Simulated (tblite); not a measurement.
**C₃H₉AlF₂O: geometry relaxation (part 1 of 3)**

The run: geometry relaxation of C₃H₉AlF₂O, SMILES C[O+](C)[AlH2-][CH](F)F. Method and program: GFN2-xTB geometry optimisation, gas phase (tblite 0.8.0).

It belongs to a series of runs on one base structure; here: constitutional isomer.

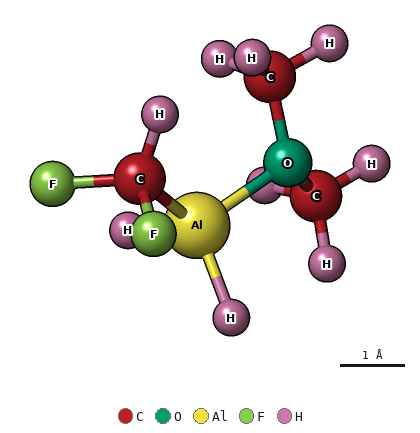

**Figure 1.** The starting structure (ball-and-stick view, seen at a tilt). Sticks mark near contacts. Bond lengths as drawn: Al–C 1.99 Å, Al–H 1.60 Å, Al–O 1.83 Å, C–F 1.39 to 1.40 Å, C–H 1.09 to 1.12 Å and C–O 1.37 to 1.39 Å.

**Results in brief**

| quantity | value |
| --- | --- |
| outcome | converged |
| total energy | −697.4836 eV |
| hardware | 1 CPU thread, shared host |
| wall time | 0.92 s |
| peak memory | 0.18 GiB |

**Input**
```
{"job": {"kind": "relax", "xc": "GFN2-xTB", "basis": "xTB"}, "charge": 0, "multiplicity": 1}
C     -1.653300     0.784900    -0.904600
O     -0.885900     0.300100     0.126900
C     -1.155400    -1.028800     0.451700
Al     0.873400     0.572100    -0.308800
C      2.147200    -0.248500     0.987700
F      3.151200    -0.859000     0.223900
F      2.793600     0.779800     1.656300
H     -1.434700     0.141100    -1.785900
H     -2.731400     0.689300    -0.729100
H     -1.357900     1.820300    -1.102900
H     -2.236500    -1.089000     0.749500
H     -0.965900    -1.753900    -0.339800
H     -0.518500    -1.258800     1.345600
H      1.189200    -0.051100    -1.742700
H      1.117000     2.154400    -0.313900
H      1.660200    -0.944000     1.674900
```

The first line tells a small driver script what to run in tblite; the rest is the geometry in Å.

Run as:
```bash
OMP_NUM_THREADS=1 python <driver script> task.json out
```

**What the program printed**
```
step      E/eV     max force
  0    -696.28488    2.847
  1    -696.54384    2.170
  2    -696.76085    0.917
  3    -696.86293    0.860
  4    -696.93710    0.795
  5    -696.97396    0.490
  6    -697.00143    0.416
  7    -697.02337    0.301
  8    -697.03547    0.317
  9    -697.04547    0.346
 10    -697.06070    0.346
 11    -697.07814    0.333
 12    -697.09336    0.387
 13    -697.10429    0.365
 14    -697.11249    0.248
 15    -697.11988    0.263
 16    -697.12720    0.303
 17    -697.13477    0.299
 18    -697.14426    0.331
 19    -697.15723    0.345
 20    -697.17270    0.364
 21    -697.18985    0.396
 22    -697.20476    0.326
 23    -697.21135    0.181
 24    -697.21420    0.149
 25    -697.21587    0.108
 26    -697.21736    0.159
 27    -697.21939    0.152
 28    -697.22316    0.149
 29    -697.22577    0.150
 30    -697.22895    0.141
 31    -697.23333    0.213
 32    -697.23969    0.307
 33    -697.24804    0.353
 34    -697.25824    0.294
 35    -697.26806    0.240
 36    -697.27571    0.202
 37    -697.28128    0.130
 38    -697.28416    0.177
 39    -697.28559    0.131
 40    -697.28769    0.108
 41    -697.29002    0.096
 42    -697.29252    0.117
 43    -697.29586    0.158
 44    -697.29983    0.150
 45    -697.30388    0.126
 46    -697.30730    0.144
 47    -697.31030    0.162
 48    -697.31044    0.188
 49    -697.31444    0.118
 50    -697.31562    0.082
 51    -697.31713    0.067
 52    -697.31787    0.071
 53    -697.31959    0.091
 54    -697.32083    0.103
 55    -697.32270    0.086
 56    -697.32479    0.107
 57    -697.32768    0.115
 58    -697.33115    0.137
 59    -697.33481    0.147
 60    -697.33861    0.135
 61    -697.34279    0.179
 62    -697.34677    0.164
 63    -697.34885    0.398
 64    -697.35480    0.260
 65    -697.36035    0.182
 66    -697.37168    0.313
 67    -697.37817    0.231
 68    -697.38475    0.249
 69    -697.38777    0.376
 70    -697.39415    0.224
 71    -697.40053    0.239
 72    -697.41048    0.245
 73    -697.41486    0.373
 74    -697.41973    0.246
 75    -697.42389    0.154
 76    -697.42778    0.183
 77    -697.43194    0.162
 78    -697.43674    0.168
 79    -697.44147    0.241
 80    -697.44538    0.134
 81    -697.44828    0.132
 82    -697.45033    0.117
 83    -697.45143    0.124
 84    -697.45240    0.098
 85    -697.45356    0.114
 86    -697.45494    0.136
 87    -697.45621    0.106
 88    -697.45714    0.074
 89    -697.45794    0.082
 90    -697.45885    0.091
 91    -697.45980    0.095
 92    -697.46066    0.109
 93    -697.46165    0.077
 94    -697.46295    0.075
 95    -697.46359    0.071
 96    -697.46433    0.065
 97    -697.46497    0.061
 98    -697.46589    0.078
 99    -697.46708    0.096
100    -697.46841    0.077
101    -697.46960    0.072
102    -697.47067    0.072
103    -697.47157    0.084
104    -697.47231    0.091
105    -697.47287    0.055
106    -697.47318    0.059
107    -697.47355    0.055
108    -697.47388    0.065
109    -697.47430    0.066
110    -697.47471    0.072
111    -697.47520    0.059
112    -697.47587    0.056
113    -697.47676    0.060
114    -697.47775    0.063
115    -697.47859    0.057
116    -697.47915    0.055
117    -697.47948    0.047
118    -697.47969    0.043
119    -697.47987    0.032
120    -697.48007    0.030
121    -697.48023    0.037
122    -697.48037    0.054
123    -697.48062    0.075
124    -697.48102    0.086
125    -697.48155    0.074
126    -697.48200    0.046
127    -697.48226    0.029
128    -697.48240    0.025
129    -697.48252    0.028
130    -697.48263    0.028
131    -697.48274    0.022
132    -697.48283    0.021
133    -697.48291    0.021
134    -697.48299    0.026
135    -697.48309    0.024
136    -697.48319    0.019
137    -697.48325    0.019
138    -697.48331    0.017
139    -697.48336    0.015
140    -697.48341    0.015
141    -697.48347    0.014
142    -697.48351    0.017
143    -697.48354    0.017
144    -697.48356    0.014
145    -697.48360    0.010
```

**Trajectory as extended XYZ (Å, eV, eV/Å), 30 of the 146 frames kept, from step=0 to step=145**
```
16
Properties=species:S:1:pos:R:3:forces:R:3 step=0 energy=-696.28488
C    -1.6533    0.7849   -0.9046   -0.6990  -0.2860  -1.7470
O    -0.8859    0.3001    0.1269    0.6680   0.1280   0.7620
C    -1.1554   -1.0288    0.4517   -0.8860  -0.6510   1.6140
Al    0.8734    0.5721   -0.3088    1.9500   1.5340  -1.3970
C     2.1472   -0.2485    0.9877   -0.1290   0.5170  -0.7130
F     3.1512   -0.8590    0.2239   -0.6660  -0.0900   0.7080
F     2.7936    0.7798    1.6563   -0.2680  -0.5780   0.2070
H    -1.4347    0.1411   -1.7859   -0.1580   0.6210  -0.0940
H    -2.7314    0.6893   -0.7291    0.0410   0.2510   0.3250
H    -1.3579    1.8203   -1.1029   -0.0690  -0.2190   0.0120
H    -2.2365   -1.0890    0.7495    0.6540  -0.1860  -0.1080
H    -0.9659   -1.7539   -0.3398    0.1430   0.0900  -0.2030
H    -0.5185   -1.2588    1.3456   -0.5280  -0.0560  -0.6530
H     1.1892   -0.0511   -1.7427   -0.6240  -0.1710   0.2410
H     1.1170    2.1544   -0.3139   -0.6270  -0.3110   0.1580
H     1.6602   -0.9440    1.6749    1.1990  -0.5910   0.8860
16
Properties=species:S:1:pos:R:3:forces:R:3 step=5 energy=-696.97396
C    -1.6633    0.7621   -0.9463    0.0070   0.0370  -0.1800
O    -0.8591    0.2918    0.1155    0.2700  -0.0150  -0.1450
C    -1.1792   -1.0379    0.4910   -0.0120  -0.0450   0.1020
Al    1.0494    0.6989   -0.4442   -0.1890  -0.2500   0.3640
C     2.1004   -0.2499    0.9952    0.2030  -0.1270   0.2270
F     3.1012   -0.8873    0.2704   -0.0420   0.0190  -0.1970
F     2.7701    0.7405    1.6900   -0.0350   0.1360  -0.0020
H    -1.4519    0.1805   -1.8532   -0.2030   0.1080   0.0400
H    -2.7292    0.7160   -0.6959    0.1370  -0.0420   0.0280
H    -1.3716    1.7979   -1.1162    0.0060   0.0050  -0.0370
H    -2.2385   -1.1174    0.7687    0.1520   0.0740  -0.0130
H    -0.9622   -1.7256   -0.3274   -0.0380  -0.1020  -0.0560
H    -0.5470   -1.2930    1.3422   -0.0920   0.0290  -0.0260
H     1.1133   -0.0832   -1.7560   -0.0690  -0.0800  -0.3550
H     1.0421    2.2026   -0.3007   -0.1030   0.4730  -0.0780
H     1.8178   -0.9871    1.7555    0.0080  -0.2200   0.3290
16
Properties=species:S:1:pos:R:3:forces:R:3 step=10 energy=-697.06070
C    -1.6527    0.7689   -0.9653    0.0660  -0.0350   0.1740
O    -0.8079    0.2705    0.0657   -0.1360  -0.0490  -0.1920
C    -1.1685   -1.0433    0.4843    0.0870   0.1130  -0.2070
Al    1.0303    0.6895   -0.4057    0.0820  -0.0030  -0.1060
C     2.1056   -0.2870    1.0516   -0.2360  -0.0050   0.1010
F     3.0760   -0.8775    0.2462   -0.0710   0.0460   0.0300
F     2.7649    0.7524    1.6920    0.0040  -0.0730  -0.0400
H    -1.5013    0.2004   -1.8814   -0.0170  -0.0160  -0.1270
H    -2.7025    0.7112   -0.6715    0.0080   0.0490   0.0980
H    -1.3660    1.8060   -1.1320    0.0350  -0.0350  -0.0100
H    -2.2183   -1.0893    0.7690   -0.1490   0.1130  -0.0040
H    -0.9756   -1.7494   -0.3261   -0.0260  -0.1080   0.0510
H    -0.5584   -1.2923    1.3455    0.1380  -0.0130   0.0410
H     1.0831   -0.0811   -1.8040    0.0090   0.2080   0.2760
H     1.0020    2.2655   -0.3232   -0.0520  -0.3030  -0.0160
H     1.8817   -1.0354    1.8434    0.2590   0.1110  -0.0680
16
Properties=species:S:1:pos:R:3:forces:R:3 step=15 energy=-697.11988
C    -1.6475    0.7668   -0.9801   -0.0690   0.0020  -0.1100
O    -0.7741    0.2367   -0.0088    0.0750  -0.0640   0.0660
C    -1.1595   -1.0441    0.4588   -0.0900  -0.0900   0.1050
Al    1.0388    0.6690   -0.3809    0.0360   0.0100   0.1230
C     2.0718   -0.3075    1.1113    0.1330   0.0660  -0.0380
F     3.0145   -0.8480    0.2232   -0.1380   0.0440  -0.1380
F     2.7564    0.7548    1.6814   -0.0260   0.1360   0.0060
H    -1.5576    0.2217   -1.9236   -0.0600  -0.0050   0.0270
H    -2.6773    0.7251   -0.6217   -0.0510   0.0730  -0.0050
H    -1.3473    1.7996   -1.1452    0.0350   0.0010   0.0030
H    -2.2135   -1.0269    0.7564    0.0520  -0.0340  -0.0070
H    -0.9994   -1.8042   -0.3109   -0.0730   0.0190   0.0210
H    -0.5405   -1.2797    1.3276   -0.0280   0.0500  -0.1200
H     1.0741   -0.0175   -1.7683    0.1950  -0.1160  -0.1330
H     0.9552    2.2216   -0.3447    0.0360  -0.0330   0.1240
H     1.9983   -1.0584    1.9140   -0.0250  -0.0600   0.0770
16
Properties=species:S:1:pos:R:3:forces:R:3 step=20 energy=-697.17270
C    -1.6607    0.7630   -1.0021    0.0830   0.0590   0.1040
O    -0.7560    0.1787   -0.0829   -0.1270   0.0920  -0.1170
C    -1.1824   -1.0626    0.4453    0.0930   0.0770  -0.1450
Al    1.0736    0.6261   -0.3373   -0.1170  -0.1600  -0.3050
C     2.0693   -0.2997    1.1847   -0.2960  -0.0020   0.0840
F     2.8825   -0.7844    0.1276    0.0470   0.1920   0.1960
F     2.7423    0.8177    1.6637    0.1170  -0.2550  -0.1160
H    -1.6458    0.2310   -1.9552   -0.0960  -0.0220   0.0410
H    -2.6724    0.7879   -0.5819    0.1010  -0.0250  -0.0700
H    -1.3072    1.7805   -1.1572    0.0350   0.0040  -0.0720
H    -2.2220   -0.9904    0.7592   -0.0750  -0.0530   0.1780
H    -1.0708   -1.8591   -0.2889   -0.0780  -0.0800  -0.1180
H    -0.5158   -1.2576    1.2780   -0.0470  -0.1520   0.2120
H     1.1987   -0.0092   -1.7691    0.1200  -0.0230   0.1070
H     0.9385    2.1570   -0.2739    0.0450   0.1770   0.1450
H     2.1206   -1.0699    1.9787    0.1950   0.1730  -0.1250
16
Properties=species:S:1:pos:R:3:forces:R:3 step=25 energy=-697.21587
C    -1.6630    0.7685   -1.0102    0.0190  -0.0090   0.0090
O    -0.7588    0.1591   -0.1129    0.0020  -0.0420   0.0000
C    -1.1942   -1.0722    0.4355   -0.0180  -0.0210   0.0060
Al    1.0789    0.5987   -0.3567   -0.0130   0.0930   0.0460
C     2.0395   -0.2827    1.2151    0.0620   0.0350  -0.0360
F     2.8248   -0.7266    0.1076    0.0090  -0.0070  -0.0090
F     2.7521    0.8190    1.6441    0.0080   0.0770   0.0670
H    -1.6996    0.2297   -1.9583   -0.0230  -0.0170  -0.0200
H    -2.6647    0.8203   -0.5765    0.0230   0.0240   0.0370
H    -1.2810    1.7738   -1.1778    0.0280  -0.0150  -0.0690
H    -2.2250   -0.9917    0.7898    0.0100   0.0330   0.0340
H    -1.1204   -1.8817   -0.2950   -0.0460   0.0290  -0.0160
H    -0.5248   -1.2746    1.2720   -0.0390  -0.0990  -0.0190
H     1.2885   -0.0250   -1.7689   -0.0300   0.0150  -0.0340
H     0.9472    2.1460   -0.2058    0.0190  -0.0620  -0.0100
H     2.1930   -1.0515    1.9866   -0.0100  -0.0340   0.0150
16
Properties=species:S:1:pos:R:3:forces:R:3 step=30 energy=-697.22895
C    -1.6554    0.7623   -1.0186   -0.0020  -0.0170  -0.0240
O    -0.7481    0.1274   -0.1401    0.0450   0.0100   0.0640
C    -1.2110   -1.0852    0.4279   -0.0430  -0.0400   0.0320
Al    1.0806    0.5974   -0.3454    0.0520  -0.1160  -0.0280
C     2.0513   -0.2628    1.2379   -0.0510   0.0490  -0.0080
F     2.8018   -0.6943    0.1001    0.1230   0.0630  -0.0280
F     2.7575    0.8460    1.6642    0.0160  -0.0490  -0.0180
H    -1.7481    0.2253   -1.9651   -0.0060  -0.1000   0.0490
H    -2.6370    0.8531   -0.5473    0.0070   0.0510   0.0020
H    -1.2486    1.7518   -1.2264    0.0570  -0.0470   0.0560
H    -2.2234   -0.9636    0.8213   -0.0370   0.0150  -0.0560
H    -1.1805   -1.8901   -0.3078   -0.1280  -0.0330  -0.0310
H    -0.5444   -1.3375    1.2546    0.0700   0.0580  -0.0910
H     1.3050   -0.0039   -1.7735   -0.0510   0.0420   0.0110
H     0.9516    2.1265   -0.1814   -0.0180   0.1210   0.0050
H     2.2410   -1.0435    1.9882   -0.0350  -0.0080   0.0660
16
Properties=species:S:1:pos:R:3:forces:R:3 step=35 energy=-697.26806
C    -1.6263    0.7310   -1.0212    0.0350  -0.0220   0.1020
O    -0.7371    0.0664   -0.1380   -0.0460  -0.0660  -0.1460
C    -1.2733   -1.1274    0.4169    0.0220   0.1200  -0.1340
Al    1.0942    0.5893   -0.3448   -0.0460   0.2340   0.0270
C     2.0892   -0.1983    1.2499    0.0730  -0.1770  -0.0160
F     2.8707   -0.5940    0.1002   -0.0820   0.0860   0.0970
F     2.7880    0.8847    1.7224   -0.0350  -0.0330   0.0210
H    -1.8271    0.1352   -1.9189    0.0410   0.0250   0.1490
H    -2.5644    0.9522   -0.5009    0.0440   0.0120  -0.0740
H    -1.1401    1.6644   -1.3091    0.0500  -0.1110   0.0250
H    -2.2459   -0.9104    0.8716    0.0870  -0.0830   0.0670
H    -1.3927   -1.8916   -0.3610   -0.0120   0.0820   0.1140
H    -0.5603   -1.4746    1.1689   -0.1030   0.0380  -0.0890
H     1.2868    0.0548   -1.7930    0.0150  -0.0540  -0.0360
H     0.9767    2.1367   -0.1344   -0.0690  -0.1040  -0.0540
H     2.2543   -1.0093    1.9800    0.0300   0.0530  -0.0540
```

Hardware: one thread of Arm Neoverse V1. The machine was shared with other jobs.
